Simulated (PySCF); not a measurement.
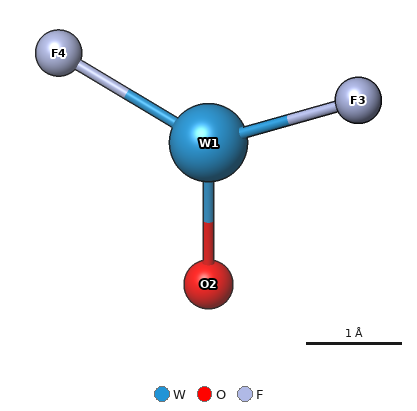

*The input geometry (ball-and-stick view, seen at an oblique angle; atoms are numbered from 1 in the order of the input). Sticks mark near contacts.*

Frequency calculation of WOF₂

System: WOF₂.
Method: UKS-based PBE0, W def2-TZVP with ECP60, O def2-TZVP, F def2-TZVP; non-relativistic Hamiltonian with a scalar-relativistic core potential; density fitting (PySCF 2.14.0).

The input
```python
from pyscf import gto, scf, dft
mol = gto.M(atom='''
W     -0.015370     0.000000    -0.000000
O     -1.687859     0.000001    -0.000001
F      0.762758    -1.670239     0.000000
F      0.762760     1.670238     0.000000''',
    basis={'W': 'def2-TZVP', 'O': 'def2-TZVP', 'F': 'def2-TZVP'},
    ecp={'W': 'def2-TZVP'},
    charge=0, spin=0)
mf = dft.UKS(mol, xc='PBE0')
mf.grids.atom_grid = (75, 302)
aux = {'W': 'def2-universal-JKFIT', 'O': 'def2-universal-JKFIT', 'F': 'def2-universal-JKFIT'}
mf = mf.density_fit(auxbasis=aux)
mf.conv_tol = 1e-09
mf.diis_space = 10
mf.max_cycle = 60
mf.verbose = 4
mf.kernel()
```

The script is an equivalent of the set-up of the self-consistent field. The run itself was carried out by a driver, which started from the orbitals of the step before it where there was one and computed the further properties.

Launched with:
```bash
OMP_NUM_THREADS=4 python axn.py task.json out
```

Log
```
init E= -341.970066220114
  alpha nocc = 20  HOMO = -0.258562347593866  LUMO = -0.115946086241411
  beta  nocc = 20  HOMO = -0.258562347593863  LUMO = -0.115946086241411
  HOMO = -0.258562347594  LUMO = -0.115946086241  gap/eV = 3.88079
cycle= 1 E= -341.970066220104  delta_E= 1.02e-11  |g|= 6.68e-06  |ddm|= 5.16e-06
  alpha nocc = 20  HOMO = -0.258561216603265  LUMO = -0.115945028792382
  beta  nocc = 20  HOMO = -0.258561216603201  LUMO = -0.115945028792382
  HOMO = -0.258561216603  LUMO = -0.115945028792  gap/eV = 3.88078
Extra cycle  E= -341.970066220049  delta_E= 5.51e-11  |g|= 1.49e-05  |ddm|= 1.12e-05
converged SCF energy = -341.970066220049  <S^2> = 0.39386651  2S+1 = 1.6048259
```

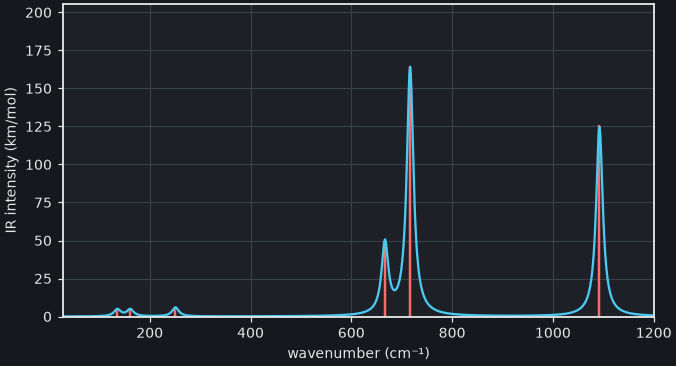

*Harmonic infrared spectrum, unscaled: sticks (degenerate modes added up, dark ones marked on the axis) with a Lorentzian envelope of 16 cm⁻¹ full width, scaled to the tallest stick.*

6 modes from 136 to 1092 cm⁻¹, none imaginary. The strongest line is at 717 cm⁻¹ (164 km/mol). All modes, in cm⁻¹ (km/mol): 136 (4.6), 161 (4.7), 251 (6.0), 667 (47), 717 (164), 1092 (126).

Results in brief

```tsv
quantity	value
outcome	converged
total energy	−341.970066 hartree
⟨S²⟩	0.394
HOMO	−7.04 eV
LUMO	−3.16 eV
zero-point energy	0.006890 hartree
dipole moment	1.31 D
wavenumbers, lowest and highest	136 and 1092 cm⁻¹
hardware	4 threads of Arm Neoverse V1, 24 GiB of memory available, shared host
wall time	87 s (CPU time 4.6 min)
peak memory	1.7 GiB
```

Notes

Checks after the run noted: the SCF density has lower symmetry than the nuclear frame; spin contamination. ⟨S²⟩ is 0.39 against 0.00 for a pure state: the solution is spin-contaminated.
